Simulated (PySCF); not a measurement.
Run report: NF₃, geometry relaxation

The run: geometry relaxation of NF₃, SMILES FN(F)F. Method and program: HF/6-31G*, RHF (PySCF 2.14.0).

The geometry comes from this level: GFN2-xTB symmetrised. Figures and captions count atoms from 1; the log counts them from 0 in places.

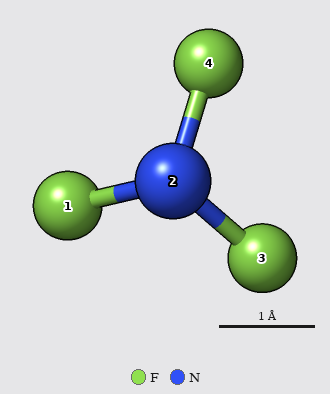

Fig. 1: The structure as given in the input (ball-and-stick view, seen at a tilt; atoms are numbered from 1 in the order of the input). Bond lengths as drawn: F–N 1.36 Å.

Key numbers:

```json
{"quantity": "outcome", "value": "converged"}
{"quantity": "total energy", "value": "−352.535691 hartree"}
{"quantity": "basis functions", "value": "56"}
{"quantity": "HOMO", "value": "−14.54 eV"}
{"quantity": "LUMO", "value": "8.12 eV"}
{"quantity": "zero-point energy", "value": "0.012792 hartree"}
{"quantity": "dipole moment", "value": "0.20 D"}
{"quantity": "wavenumbers, lowest and highest", "value": "581 and 1241 cm⁻¹"}
{"quantity": "hardware", "value": "1 thread of Intel Xeon (Sapphire Rapids), 16 GiB of memory available, shared host"}
{"quantity": "wall time", "value": "18 s"}
{"quantity": "peak memory", "value": "0.14 GiB"}
```

Remarks:

Also noted for this run: symmetry number missed.

Input (calc.py):
```python
# FN(F)F
from pyscf import gto, scf, symm
from pyscf.hessian import thermo
from pyscf.geomopt.geometric_solver import kernel as optimise

molecule = gto.M(
    atom='''
F      1.226196    -0.011308     1.986535
N      0.690582    -0.143850    -0.519809
F     -1.152948    -1.927160    -0.637790
F     -0.582468     2.044141    -0.965518
''',
    basis='6-31g*',
    verbose=3,
    unit='bohr',
    spin=0,
    max_memory=1860,
)

calc0 = scf.RHF(molecule)
calc0.conv_tol = 1e-10
converged, mol_eq = optimise(calc0, maxsteps=80)
print('converged:', converged)
print(mol_eq.tostring())

calc0.reset(mol_eq)
molecule = mol_eq
calc0.kernel()
energy = calc0.e_tot
print('E(%s) = %.9f' % ('HF', energy))
hess = calc0.Hessian().kernel()
modes = thermo.harmonic_analysis(molecule, hess)
thermo.dump_normal_mode(molecule, modes)
symm.geom.TOLERANCE = 1e-3  # for the symmetry number
th = thermo.thermo(calc0, modes['freq_au'], 298.15, 101325)
thermo.dump_thermo(molecule, th)
```

Launched with:
```bash
OMP_NUM_THREADS=1 python calc.py
```

Log:
```
#|     Arguments passed to driver run_optimizer():      |#
customengine              <pyscf.geomopt.geometric_solver.PySCFEngine object>
maxiter                   80
----------------------------------------------------------
Custom engine selected.
Bonds will be generated from interatomic distances less than 1.20 times sum of covalent radii
12 internal coordinates being used (instead of 12 Cartesians)
Internal coordinate system (atoms numbered from 1):
Distance 1-2
Distance 2-3
Distance 2-4
Angle 1-2-3
Angle 1-2-4
Angle 3-2-4
Translation-X 1-4
Translation-Y 1-4
Translation-Z 1-4
Rotation-A 1-4
Rotation-B 1-4
Rotation-C 1-4
<class 'geometric.internal.Distance'> : 3
<class 'geometric.internal.Angle'> : 3
<class 'geometric.internal.TranslationX'> : 1
<class 'geometric.internal.TranslationY'> : 1
<class 'geometric.internal.TranslationZ'> : 1
<class 'geometric.internal.RotationA'> : 1
<class 'geometric.internal.RotationB'> : 1
<class 'geometric.internal.RotationC'> : 1
> ===== Optimization Info: ====
> Job type: Energy minimization
> Maximum number of optimization cycles: 80
> Initial / maximum trust radius (Angstrom): 0.100 / 0.300
> Convergence Criteria:
> Will converge when all 5 criteria are reached:
>  |Delta-E| < 1.00e-06
>  RMS-Grad  < 3.00e-04
>  Max-Grad  < 4.50e-04
>  RMS-Disp  < 1.20e-03
>  Max-Disp  < 1.80e-03
> === End Optimization Info ===

Geometry optimization cycle 1
Cartesian coordinates (Angstrom)
 Atom        New coordinates             dX        dY        dZ
   F   0.648875  -0.005984   1.051229    0.000000  0.000000  0.000000
   N   0.365440  -0.076122  -0.275071    0.000000  0.000000  0.000000
   F  -0.610114  -1.019809  -0.337504    0.000000  0.000000  0.000000
   F  -0.308229   1.081713  -0.510930    0.000000  0.000000  0.000000
converged SCF energy = -352.532401681525
--------------- RHF_Scanner gradients ---------------
         x                y                z
0 F     0.0126559357     0.0009253501     0.0303896361
1 N     0.0207393910    -0.0050549747    -0.0144266952
2 F    -0.0204503852    -0.0255662221    -0.0057912416
3 F    -0.0129449415     0.0296958467    -0.0101716993
----------------------------------------------
cycle 1: E = -352.532401682  dE = -352.532  norm(grad) = 0.0632979
Step    0 : Gradient = 3.165e-02/3.395e-02 (rms/max) Energy = -352.5324016815
Hessian Eigenvalues: 5.00000e-02 5.00000e-02 5.00000e-02 ... 5.29147e-01 5.32049e-01 5.33416e-01

Geometry optimization cycle 2
Cartesian coordinates (Angstrom)
 Atom        New coordinates             dX        dY        dZ
   F   0.608446  -0.004068   1.012992   -0.040429  0.001916 -0.038237
   N   0.386451  -0.079824  -0.292045    0.021011 -0.003702 -0.016974
   F  -0.593716  -0.972926  -0.313239    0.016398  0.046883  0.024265
   F  -0.305208   1.036616  -0.479984    0.003021 -0.045097  0.030946
converged SCF energy = -352.533715101356
--------------- RHF_Scanner gradients ---------------
         x                y                z
0 F    -0.0162178578     0.0017677836    -0.0049937466
1 N     0.0240525623    -0.0051267012    -0.0179493467
2 F    -0.0021483011     0.0129206024     0.0106522239
3 F    -0.0056864035    -0.0095616848     0.0122908695
----------------------------------------------
cycle 2: E = -352.533715101  dE = -0.00131342  norm(grad) = 0.0421654
Step    1 : Displace = 4.975e-02/5.568e-02 (rms/max) Trust = 1.000e-01 (=) Grad = 2.108e-02/3.045e-02 (rms/max) E (change) = -352.5337151014 (-1.313e-03) Quality = 0.325
Hessian Eigenvalues: 5.00000e-02 5.00000e-02 5.00000e-02 ... 5.30229e-01 5.32780e-01 7.49282e-01

Geometry optimization cycle 3
Cartesian coordinates (Angstrom)
 Atom        New coordinates             dX        dY        dZ
   F   0.633014  -0.006591   1.022548    0.024568 -0.002523  0.009556
   N   0.353247  -0.072911  -0.267018   -0.033204  0.006913  0.025026
   F  -0.592196  -0.993749  -0.329156    0.001520 -0.020822 -0.015917
   F  -0.298092   1.053048  -0.498650    0.007116  0.016432 -0.018666
converged SCF energy = -352.535485299226
--------------- RHF_Scanner gradients ---------------
         x                y                z
0 F     0.0023766130    -0.0008185379    -0.0051619565
1 N    -0.0120484526     0.0025186527     0.0090440891
2 F     0.0051656697     0.0013727270    -0.0020932049
3 F     0.0045061699    -0.0030728418    -0.0017889278
----------------------------------------------
cycle 3: E = -352.535485299  dE = -0.0017702  norm(grad) = 0.0182254
Step    2 : Displace = 3.097e-02/4.215e-02 (rms/max) Trust = 1.000e-01 (=) Grad = 9.113e-03/1.527e-02 (rms/max) E (change) = -352.5354852992 (-1.770e-03) Quality = 0.730
Hessian Eigenvalues: 5.00000e-02 5.00000e-02 5.00000e-02 ... 5.30317e-01 5.32805e-01 7.55805e-01

Geometry optimization cycle 4
Cartesian coordinates (Angstrom)
 Atom        New coordinates             dX        dY        dZ
   F   0.630353  -0.005695   1.025465   -0.002660  0.000895  0.002917
   N   0.362903  -0.075059  -0.274030    0.009656 -0.002148 -0.007011
   F  -0.595795  -0.993311  -0.327263   -0.003599  0.000438  0.001893
   F  -0.301488   1.053863  -0.496448   -0.003396  0.000815  0.002202
converged SCF energy = -352.535680616127
--------------- RHF_Scanner gradients ---------------
         x                y                z
0 F     0.0004512253     0.0001679926     0.0018898112
1 N     0.0020509590    -0.0005235252    -0.0013802735
2 F    -0.0014564505    -0.0012892137    -0.0001784239
3 F    -0.0010457338     0.0016447463    -0.0003311138
----------------------------------------------
cycle 4: E = -352.535680616  dE = -0.000195317  norm(grad) = 0.00423231
Step    3 : Displace = 7.021e-03/1.212e-02 (rms/max) Trust = 1.000e-01 (=) Grad = 2.116e-03/2.527e-03 (rms/max) E (change) = -352.5356806161 (-1.953e-04) Quality = 0.819
Hessian Eigenvalues: 5.00000e-02 5.00000e-02 5.00000e-02 ... 5.30532e-01 5.32891e-01 6.94570e-01

Geometry optimization cycle 5
Cartesian coordinates (Angstrom)
 Atom        New coordinates             dX        dY        dZ
   F   0.629448  -0.005957   1.023923   -0.000905 -0.000262 -0.001541
   N   0.362056  -0.074742  -0.273653   -0.000847  0.000317  0.000377
   F  -0.594690  -0.992250  -0.326601    0.001105  0.001061  0.000662
   F  -0.300842   1.052747  -0.495945    0.000647 -0.001116  0.000503
converged SCF energy = -352.535690915919
--------------- RHF_Scanner gradients ---------------
         x                y                z
0 F    -0.0001517090    -0.0000356166    -0.0001314748
1 N     0.0000491459     0.0000056413    -0.0000709791
2 F     0.0000798710     0.0000978805     0.0001249642
3 F     0.0000226921    -0.0000679053     0.0000774897
----------------------------------------------
cycle 5: E = -352.535690916  dE = -1.02998e-05  norm(grad) = 0.000302922
Step    4 : Displace = 1.494e-03/1.806e-03 (rms/max) Trust = 1.414e-01 (+) Grad = 1.515e-04/2.039e-04 (rms/max) E (change) = -352.5356909159 (-1.030e-05) Quality = 0.943
Hessian Eigenvalues: 5.00000e-02 5.00000e-02 5.00000e-02 ... 5.31258e-01 5.33554e-01 7.54574e-01

Geometry optimization cycle 6
Cartesian coordinates (Angstrom)
 Atom        New coordinates             dX        dY        dZ
   F   0.629767  -0.005795   1.024142    0.000318  0.000162  0.000219
   N   0.361985  -0.074803  -0.273450   -0.000071 -0.000061  0.000203
   F  -0.594873  -0.992276  -0.326938   -0.000183 -0.000026 -0.000337
   F  -0.300905   1.052672  -0.496030   -0.000064 -0.000075 -0.000085
converged SCF energy = -352.535691020013
--------------- RHF_Scanner gradients ---------------
         x                y                z
0 F     0.0000354276     0.0000342955     0.0000026569
1 N    -0.0000047501    -0.0000218430     0.0000469808
2 F    -0.0000192795     0.0000340970    -0.0000532894
3 F    -0.0000113980    -0.0000465495     0.0000036517
----------------------------------------------
cycle 6: E = -352.53569102  dE = -1.04094e-07  norm(grad) = 0.000108763
```

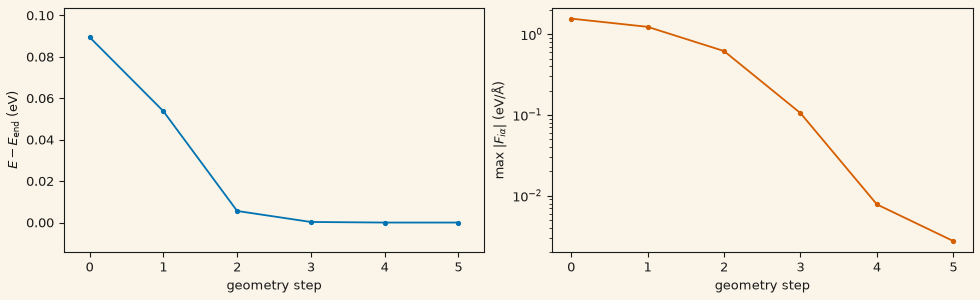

Fig. 2: Progress of the relaxation, step by step (steps are counted from 0).

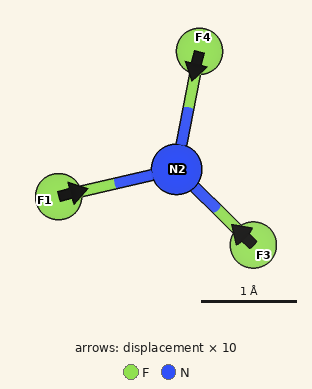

Fig. 3: The starting structure with the displacements as black arrows, magnified 10 times (ball-and-stick view, seen on its broad side). The two geometries are laid on each other by the best rigid fit. After 5 geometry steps the energy has fallen by 0.090 eV. The largest force component goes from 1.6 to 0.0027 eV/Å. The largest moves after the best rigid fit, 0.033 Å, are those of F1, F3 and F4. By element the largest moves are F 0.033 Å, N 0.004 Å. Among the contacts that change: F1–N2 1.358 → 1.327 Å. (Atoms are counted from 1 in the order of the input.)

```
Step    5 : Displace = 3.123e-04/4.191e-04 (rms/max) Trust = 2.000e-01 (+) Grad = 5.438e-05/6.614e-05 (rms/max) E (change) = -352.5356910200 (-1.041e-07) Quality = 0.674
Hessian Eigenvalues: 5.00000e-02 5.00000e-02 5.00000e-02 ... 5.31258e-01 5.33554e-01 7.54574e-01
Converged! =D

converged: True
F           0.62976675       -0.00579522        1.02414208
N           0.36198462       -0.07480344       -0.27345019
F          -0.59487332       -0.99227612       -0.32693803
F          -0.30090541        1.05267238       -0.49602993
converged SCF energy = -352.535691020016
E(HF) = -352.535691020
Mode                                 0                   1                   2
Irrep
Freq [cm^-1]                      580.7995            580.9954            757.7023
Reduced mass [au]                  18.5782             18.5783             17.9401
Force const [Dyne/A]                3.6924              3.6949              6.0684
Char temp [K]                     835.6412            835.9230           1090.1649
Normal mode                   x     y     z       x     y     z       x     y     z
       0   F                 0.04  0.13  0.01    0.07 -0.05  0.08   -0.09  0.01 -0.08
       1   N                 0.00 -0.06  0.02    0.04  0.02  0.05    0.09 -0.02 -0.06
       2   F                -0.07 -0.01 -0.11   -0.02  0.12 -0.04    0.03  0.10  0.05
       3   F                 0.02 -0.08  0.08   -0.08 -0.09 -0.08   -0.00 -0.10  0.07
Mode                                 3                   4                   5
Irrep
Freq [cm^-1]                     1227.4310           1227.4376           1240.5749
Reduced mass [au]                  15.3242             15.3244             15.4829
Force const [Dyne/A]               13.6026             13.6029             14.0394
Char temp [K]                    1766.0000           1766.0095           1784.9110
Normal mode                   x     y     z       x     y     z       x     y     z
       0   F                -0.02 -0.01 -0.10    0.00 -0.01  0.02   -0.01  0.01  0.08
       1   N                 0.13  0.04  0.17    0.00  0.21 -0.06    0.17 -0.03 -0.13
       2   F                -0.06 -0.04 -0.01   -0.05 -0.06  0.01   -0.07 -0.04  0.01
       3   F                -0.03  0.02 -0.01    0.05 -0.09  0.01   -0.05  0.06  0.00
temperature 298.1500 [K]
pressure 101325.00 [Pa]
Rotational constants [GHz] 11.35702 11.35285 6.18988
Symmetry number 1
Zero-point energy (ZPE) 0.01279 [Eh]   33584.804 [J/mol]
                           tot       elec      trans        rot        vib
Entropy [J/mol/K]       265.818      0.000    161.909     98.383      5.526
Cv [J/mol/K]             39.266      0.000     12.472     12.472     14.323
Cp [J/mol/K]             47.581      0.000     20.786     12.472     14.323
Internal energy [J/mol]                      3718.434   3718.434  34838.058
Internal energy [Eh]   -352.51959  -352.53569
Enthalpy [J/mol]                             6197.391   3718.434  34838.058
Enthalpy [Eh]          -352.51865
Gibbs free energy [J/mol]                  -42075.787 -25614.352  33190.408
Gibbs free energy [Eh] -352.54883
```

Trajectory as extended XYZ (Å, eV, eV/Å), 6 frames, from step=0 to step=5:
```
4
Properties=species:S:1:pos:R:3:forces:R:3 step=0 energy=-9592.89535
F     0.6489   -0.0060    1.0512   -0.6508  -0.0476  -1.5627
N     0.3654   -0.0761   -0.2751   -1.0665   0.2599   0.7419
F    -0.6101   -1.0198   -0.3375    1.0516   1.3147   0.2978
F    -0.3082    1.0817   -0.5109    0.6657  -1.5270   0.5231
4
Properties=species:S:1:pos:R:3:forces:R:3 step=1 energy=-9592.93109
F     0.6084   -0.0041    1.0130    0.8340  -0.0909   0.2568
N     0.3865   -0.0798   -0.2920   -1.2368   0.2636   0.9230
F    -0.5937   -0.9729   -0.3132    0.1105  -0.6644  -0.5478
F    -0.3052    1.0366   -0.4800    0.2924   0.4917  -0.6320
4
Properties=species:S:1:pos:R:3:forces:R:3 step=2 energy=-9592.97926
F     0.6330   -0.0066    1.0225   -0.1222   0.0421   0.2654
N     0.3532   -0.0729   -0.2670    0.6196  -0.1295  -0.4651
F    -0.5922   -0.9937   -0.3292   -0.2656  -0.0706   0.1076
F    -0.2981    1.0530   -0.4986   -0.2317   0.1580   0.0920
4
Properties=species:S:1:pos:R:3:forces:R:3 step=3 energy=-9592.98457
F     0.6304   -0.0057    1.0255   -0.0232  -0.0086  -0.0972
N     0.3629   -0.0751   -0.2740   -0.1055   0.0269   0.0710
F    -0.5958   -0.9933   -0.3273    0.0749   0.0663   0.0092
F    -0.3015    1.0539   -0.4964    0.0538  -0.0846   0.0170
4
Properties=species:S:1:pos:R:3:forces:R:3 step=4 energy=-9592.98485
F     0.6294   -0.0060    1.0239    0.0078   0.0018   0.0068
N     0.3621   -0.0747   -0.2737   -0.0025  -0.0003   0.0037
F    -0.5947   -0.9922   -0.3266   -0.0041  -0.0050  -0.0064
F    -0.3008    1.0527   -0.4959   -0.0012   0.0035  -0.0040
4
Properties=species:S:1:pos:R:3:forces:R:3 step=5 energy=-9592.98485
F     0.6298   -0.0058    1.0241   -0.0018  -0.0018  -0.0001
N     0.3620   -0.0748   -0.2735    0.0002   0.0011  -0.0024
F    -0.5949   -0.9923   -0.3269    0.0010  -0.0018   0.0027
F    -0.3009    1.0527   -0.4960    0.0006   0.0024  -0.0002
```

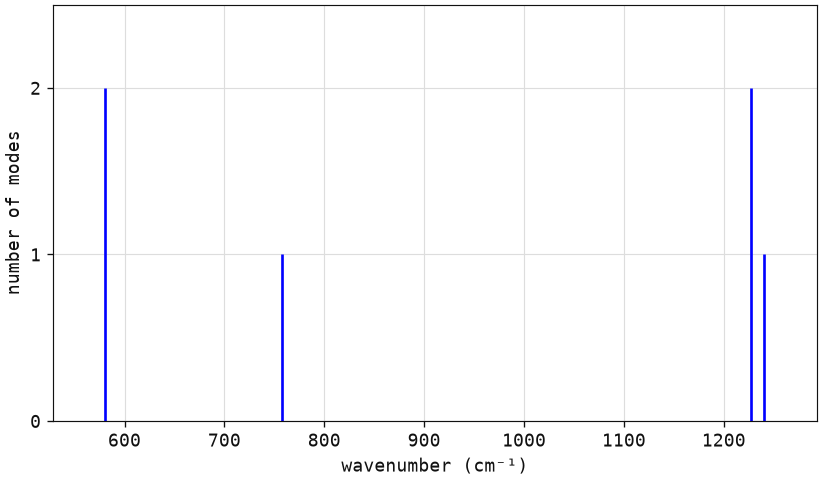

Fig. 4: Harmonic vibrational wavenumbers from the force constants; neighbouring modes closer than 3 cm⁻¹ are counted in one stick. 6 modes from 581 to 1241 cm⁻¹, none imaginary.

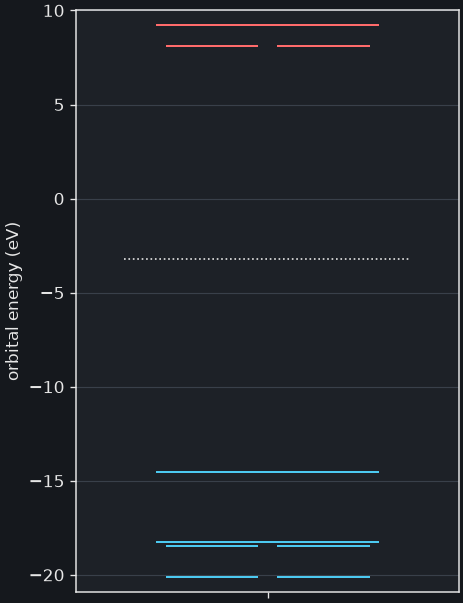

Fig. 5: Orbital energies near the frontier; the dotted line parts filled from empty levels, and levels within 0.02 eV of each other stand side by side. Highest filled −14.54 eV, lowest empty 8.12 eV, 22.66 eV apart.
